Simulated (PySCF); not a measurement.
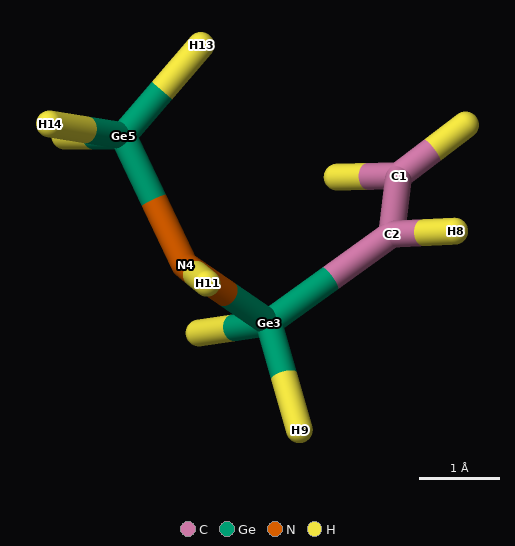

**Figure 1.** The structure as given in the input (stick view, seen at a tilt; atoms are numbered from 1 in the order of the input). Sticks mark near contacts. Bond lengths as drawn: C–C 1.32 Å, C–Ge 1.96 Å, C–H 1.08 Å, Ge–H 1.49 to 1.51 Å, Ge–N 1.81 to 1.83 Å and H–N 1.01 Å.

## Excited-state calculation of C$_{2}$H$_{9}$Ge$_{2}$N

C$_{2}$H$_{9}$Ge$_{2}$N, computed with TDDFT wB97X-D/def2-SVPD, vertical, gas phase, core orbitals frozen in the response (PySCF 2.14.0).

The geometry comes from this level: GFN2-xTB.

The input
```
{"job": {"kind": "uv", "xc": "wB97X-D", "basis": "def2-SVPD", "nstates": 8, "ntriplets": 3}, "charge": 0, "multiplicity": 1}
C      1.365979     0.829550     1.872148
C      1.593068     0.197847     0.732557
Ge     0.737552     0.695934    -0.954971
N     -0.594177    -0.467494    -1.435955
Ge    -2.042188    -0.795267    -0.394085
H      1.814241     0.529055     2.807971
H      0.718005     1.692431     1.911146
H      2.248730    -0.665230     0.725071
H      1.695196     0.676361    -2.119898
H      0.070274     2.034899    -0.823869
H     -0.273293    -1.269439    -1.958882
H     -2.639625     0.531191    -0.063962
H     -1.716301    -1.515503     0.888310
H     -2.978139    -1.634734    -1.207746
```

The first line tells a small driver script what to run in PySCF; the rest is the geometry in Å.

Launch command:
```bash
OMP_NUM_THREADS=1 python <driver script> task.json out
```

Log
```
coarse grid: 52560 points
cycle   1  E = -4289.7614231273  dE = -8.977e-01  |g| = 6.462e-01  |ddm| = 4.820e+00
cycle   2  E = -4289.7578141250  dE =  3.609e-03  |g| = 6.891e-01  |ddm| = 1.812e+00
cycle   3  E = -4289.8297791483  dE = -7.197e-02  |g| = 5.889e-02  |ddm| = 8.718e-01
cycle   4  E = -4289.8305014249  dE = -7.223e-04  |g| = 3.324e-02  |ddm| = 1.571e-01
cycle   5  E = -4289.8307282714  dE = -2.268e-04  |g| = 4.063e-03  |ddm| = 5.490e-02
cycle   6  E = -4289.8307334486  dE = -5.177e-06  |g| = 1.227e-03  |ddm| = 2.186e-02
final grid: 107832 points
cycle   7  E = -4289.8302038883  dE = -2.036e-06  |g| = 1.514e-03  |ddm| = 1.149e-02
cycle   8  E = -4289.8302040498  dE = -1.615e-07  |g| = 1.319e-03  |ddm| = 5.008e-03
cycle   9  E = -4289.8302043282  dE = -2.784e-07  |g| = 1.205e-04  |ddm| = 1.615e-03
cycle  10  E = -4289.8302043328  dE = -4.631e-09  |g| = 6.470e-05  |ddm| = 4.903e-04
cycle  11  E = -4289.8302043346  dE = -1.789e-09  |g| = 1.550e-05  |ddm| = 3.062e-04
cycle  12  E = -4289.8302043347  dE = -1.064e-10  |g| = 7.114e-06  |ddm| = 8.198e-05
```

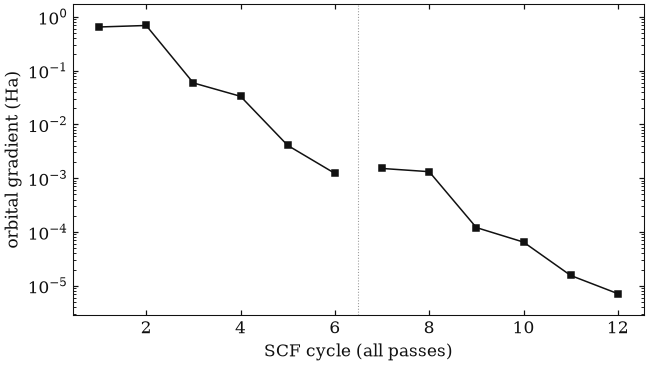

**Figure 2.** Convergence of the self-consistent field: orbital gradient against the SCF cycle. The dotted line marks the change from a coarse to the final integration grid. The first 6 cycles use a coarse grid, the final grid takes over at cycle 7, and the field converges after 12 cycles in all.

```
converged SCF energy = -4289.8302043347

Static polarisability (au): isotropic 90.499, principal 78.959 91.066 101.473

Singlet excitations
state   eV       nm        f      main configurations
  1   5.7058    217.3   0.01916   H->L 0.88
  2   6.4580    192.0   0.00599   H->L+1 0.52, H->L+2 0.21, H-2->L 0.14
  3   7.0630    175.5   0.03836   H->L+1 0.30, H->L+2 0.13, H-2->L 0.12
  4   7.2153    171.8   0.20043   H-1->L 0.57, H->L+2 0.25
  5   7.2336    171.4   0.09968   H->L+4 0.34, H-1->L 0.15, H->L+2 0.13
  6   7.5812    163.5   0.01717   H->L+3 0.44, H->L+4 0.12, H-2->L 0.12
  7   7.6140    162.8   0.03408   H-2->L 0.31, H->L+2 0.18, H->L+5 0.09
  8   7.7852    159.3   0.02162   H->L+5 0.32, H->L+6 0.22, H->L+7 0.10

Triplet excitations (Tamm-Dancoff, eV): 4.5265 5.3725 6.1283
```

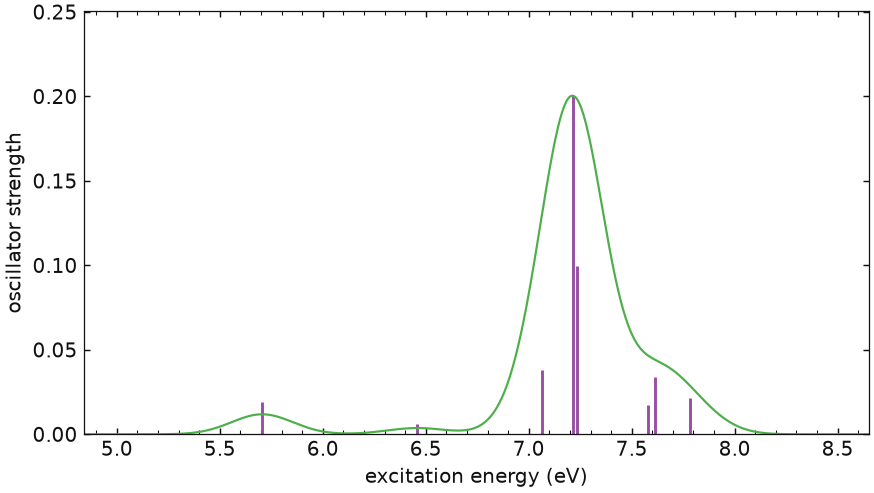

**Figure 3.** Computed excitations as sticks (degenerate states added up, dark ones marked on the axis), with a Gaussian envelope of 0.35 eV full width at half maximum, scaled to the tallest. Of the 8 states the lowest lies at 5.71 eV (f = 0.019); the strongest line is at 7.22 eV, or 172 nm (f = 0.200).

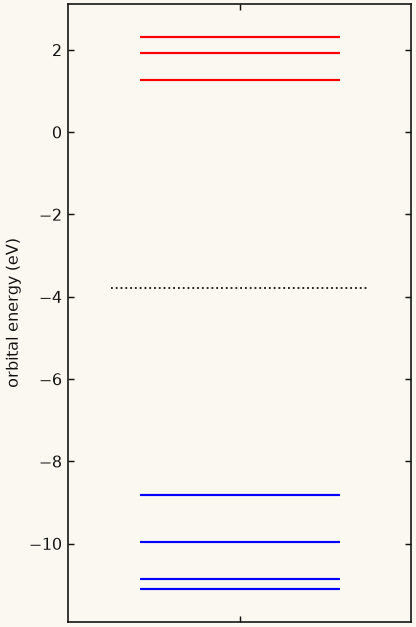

**Figure 4.** Orbital energies near the frontier; the dotted line parts filled from empty levels, and levels within 0.02 eV of each other stand side by side. Highest filled −8.83 eV, lowest empty 1.26 eV, 10.09 eV apart.

Results in brief

| quantity | value |
| --- | --- |
| outcome | converged |
| total energy | −4289.830204 hartree |
| HOMO | −8.83 eV |
| LUMO | 1.26 eV |
| dipole moment | 1.06 D |
| mean polarisability | 90.50 a.u. |
| lowest singlet excitation | 5.71 eV |
| hardware | 1 CPU thread, shared host |
| wall time | 72 s |
| peak memory | 0.92 GiB |

Notes

Spin–orbit coupling is left out, which matters for the heavy atoms.

Hardware: one thread of Arm Neoverse V1. The machine was shared with other jobs.
